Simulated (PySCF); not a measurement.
# Two runs on C6H7NO

System: C6H7NO, SMILES COc1cccnc1.
Method of the first run: GIAO PBE0/STO-3G NMR shielding, non-relativistic, gas phase (PySCF 2.14.0).

The geometry comes from this level: PBE0-D3(BJ)/def2-SVP. Text and figures count atoms from 1; the logs count them from 0 in places.

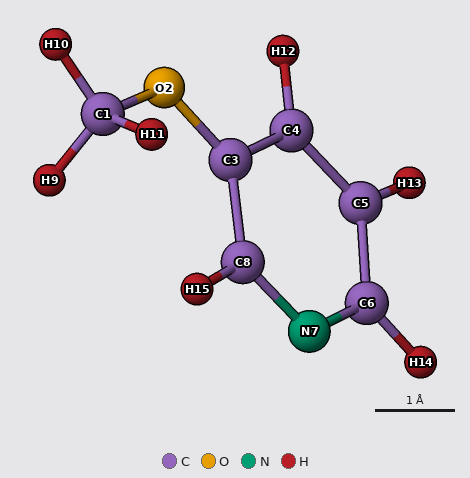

Figure 1. The structure as given in the input (ball-and-stick view, seen at an oblique angle; atoms are numbered from 1 in the order of the input). Bond lengths as drawn: C–C 1.39 to 1.40 Å, C–H 1.09 to 1.10 Å, C–N 1.33 Å and C–O 1.35 to 1.40 Å.

## Input, the first run
```
{"job": {"kind": "nmr", "xc": "PBE0", "basis": "STO-3G", "pop": true}, "charge": 0, "multiplicity": 1}
C      2.191022    -0.353692    -0.294289
O      1.173018     0.609518    -0.267214
C     -0.105108     0.196529    -0.197037
C     -1.095881     1.185430    -0.186273
C     -2.424444     0.797067    -0.113318
C     -2.725265    -0.566823    -0.053082
N     -1.790800    -1.507634    -0.063725
C     -0.512641    -1.144106    -0.133811
H      2.197153    -0.970857     0.621240
H      3.139436     0.194119    -0.359356
H      2.102285    -1.019691    -1.170523
H     -0.795609     2.234239    -0.236003
H     -3.223459     1.541788    -0.103095
H     -3.765811    -0.904717     0.005876
H      0.222136    -1.955207    -0.139602
```

The first line tells a small driver script what to run in PySCF; the rest is the geometry in Å.

Hardware: 1 CPU thread, shared host.

## Output (the first run)
```
coarse grid: 13008 points
cycle   1  E = -357.8036986266  dE =  1.681e+00  |g| = 4.544e-01  |ddm| = 5.467e+00
cycle   2  E = -357.7573238981  dE =  4.637e-02  |g| = 6.399e-01  |ddm| = 1.341e+00
cycle   3  E = -357.8709001933  dE = -1.136e-01  |g| = 4.983e-02  |ddm| = 7.861e-01
cycle   4  E = -357.8715473250  dE = -6.471e-04  |g| = 2.550e-02  |ddm| = 1.073e-01
cycle   5  E = -357.8717450476  dE = -1.977e-04  |g| = 5.955e-03  |ddm| = 4.120e-02
cycle   6  E = -357.8717563353  dE = -1.129e-05  |g| = 1.621e-03  |ddm| = 1.017e-02
cycle   7  E = -357.8717572131  dE = -8.778e-07  |g| = 4.309e-04  |ddm| = 2.784e-03
final grid: 127056 points
cycle   8  E = -357.8371803150  dE = -7.950e-06  |g| = 5.616e-03  |ddm| = 1.798e-02
cycle   9  E = -357.8371767882  dE =  3.527e-06  |g| = 6.541e-03  |ddm| = 1.584e-02
cycle  10  E = -357.8371898237  dE = -1.304e-05  |g| = 7.013e-04  |ddm| = 9.225e-03
cycle  11  E = -357.8371899935  dE = -1.698e-07  |g| = 1.669e-04  |ddm| = 1.223e-03
cycle  12  E = -357.8371900031  dE = -9.633e-09  |g| = 2.973e-05  |ddm| = 2.695e-04
cycle  13  E = -357.8371900033  dE = -2.536e-10  |g| = 1.524e-05  |ddm| = 5.986e-05
converged SCF energy = -357.8371900033

GIAO shielding tensors (ppm)
atom      isotropic    diamagn.    paramagn.     s11        s22        s33       span
  0 C      185.473     246.019     -60.546    164.055    166.964    225.399     61.344
  1 O      302.144     375.315     -73.172    195.012    337.607    373.812    178.799
  2 C      112.273     258.139    -145.865     69.499     81.634    185.687    116.188
  3 C      131.537     255.424    -123.887     63.278    109.193    222.141    158.863
  4 C      127.862     253.803    -125.941     48.507    110.956    224.124    175.618
  5 C      119.901     253.078    -133.178     38.982    117.393    203.326    164.344
  6 N       22.304     310.616    -288.312   -318.337     29.040    356.208    674.545
  7 C      124.264     257.151    -132.887     45.989    122.716    204.087    158.098
  8 H       29.763      31.199      -1.436     25.793     27.899     35.597      9.804
  9 H       29.467      28.839       0.628     25.062     26.938     36.401     11.339
 10 H       29.784      30.726      -0.942     25.820     27.905     35.627      9.806
 11 H       25.729      31.645      -5.916     21.255     27.154     28.778      7.523
 12 H       25.614      29.214      -3.600     22.366     26.750     27.726      5.361
 13 H       24.394      28.391      -3.998     21.701     23.601     27.880      6.179
 14 H       24.858      33.630      -8.772     21.263     23.074     30.236      8.972
```

For the second run the input was changed thus:
```diff
-"basis": "STO-3G"
+"basis": "6-31G*"
```

What does this change do to the results?

The total energy of the second run is 2851.7 kcal/mol lower, which measures the change of settings and not a stability. The HOMO goes from −4.44 to −6.53 eV. The LUMO goes from 2.35 to −0.36 eV. The dipole moment goes from 2.01 to 1.83 D. Of all shieldings, the largest change is that of N7, by −80.8 ppm. The SCF takes 14 iterations against 13. The basis functions go from 47 to 126.

## Output (the second run)
```
coarse grid: 13008 points
cycle   1  E = -362.3968848163  dE =  1.393e+00  |g| = 5.066e-01  |ddm| = 4.019e+00
cycle   2  E = -362.3622632089  dE =  3.462e-02  |g| = 6.796e-01  |ddm| = 1.117e+00
cycle   3  E = -362.4509701492  dE = -8.871e-02  |g| = 9.067e-02  |ddm| = 6.187e-01
cycle   4  E = -362.4526490997  dE = -1.679e-03  |g| = 2.919e-02  |ddm| = 1.027e-01
cycle   5  E = -362.4528450272  dE = -1.959e-04  |g| = 7.868e-03  |ddm| = 3.267e-02
cycle   6  E = -362.4528570069  dE = -1.198e-05  |g| = 4.220e-03  |ddm| = 1.182e-02
cycle   7  E = -362.4528613685  dE = -4.362e-06  |g| = 1.065e-03  |ddm| = 4.862e-03
final grid: 127056 points
cycle   8  E = -362.3815785914  dE = -2.986e-05  |g| = 1.071e-02  |ddm| = 2.999e-02
cycle   9  E = -362.3815516843  dE =  2.691e-05  |g| = 1.590e-02  |ddm| = 2.287e-02
cycle  10  E = -362.3816033218  dE = -5.164e-05  |g| = 2.096e-03  |ddm| = 1.447e-02
cycle  11  E = -362.3816044451  dE = -1.123e-06  |g| = 4.149e-04  |ddm| = 2.572e-03
cycle  12  E = -362.3816044849  dE = -3.984e-08  |g| = 1.508e-04  |ddm| = 5.392e-04
cycle  13  E = -362.3816044902  dE = -5.315e-09  |g| = 3.101e-05  |ddm| = 1.570e-04
cycle  14  E = -362.3816044904  dE = -1.723e-10  |g| = 1.377e-05  |ddm| = 3.547e-05
converged SCF energy = -362.3816044904

GIAO shielding tensors (ppm)
atom      isotropic    diamagn.    paramagn.     s11        s22        s33       span
  0 C      142.500     246.373    -103.872    116.504    126.378    184.619     68.115
  1 O      255.426     394.717    -139.290    177.168    279.285    309.826    132.658
  2 C       48.775     251.623    -202.848    -27.874     36.272    137.928    165.802
  3 C       76.440     259.755    -183.315     -4.258     55.362    178.217    182.475
  4 C       76.019     256.841    -180.822    -21.724     68.407    181.376    203.100
  5 C       58.639     255.175    -196.536    -37.585     55.991    157.510    195.096
  6 N      -58.546     328.459    -387.005   -357.311   -126.294    307.967    665.279
  7 C       67.864     260.622    -192.758    -13.642     58.425    158.808    172.450
  8 H       28.338      29.884      -1.546     25.171     26.038     33.804      8.633
  9 H       27.996      29.114      -1.119     23.739     26.970     33.279      9.540
 10 H       28.358      29.563      -1.205     25.224     26.034     33.816      8.592
 11 H       25.063      30.765      -5.702     21.539     24.691     28.959      7.420
 12 H       24.940      27.629      -2.689     21.884     24.748     28.188      6.304
 13 H       23.651      26.830      -3.179     20.043     23.791     27.118      7.075
 14 H       23.889      32.491      -8.602     19.504     22.918     29.246      9.742
```

## The two runs side by side

| quantity | the first run | the second run |
| --- | --- | --- |
| outcome | converged | converged |
| total energy (hartree) | −357.837190 | −362.381604 |
| HOMO (eV) | −4.44 | −6.53 |
| LUMO (eV) | 2.35 | −0.36 |
| dipole moment (D) | 2.01 | 1.83 |
| shielding of O2 (ppm) | 302.1 | 255.4 |
| shielding of C3 (ppm) | 112.3 | 48.8 |
| shielding of C4 (ppm) | 131.5 | 76.4 |
| shielding of C5 (ppm) | 127.9 | 76.0 |
| shielding of C6 (ppm) | 119.9 | 58.6 |
| shielding of N7 (ppm) | 22.3 | −58.5 |
| shielding of C8 (ppm) | 124.3 | 67.9 |
| SCF iterations | 13 | 14 |
| basis functions | 47 | 126 |
| wall time (shared host) | 5.9 s | 22 s |
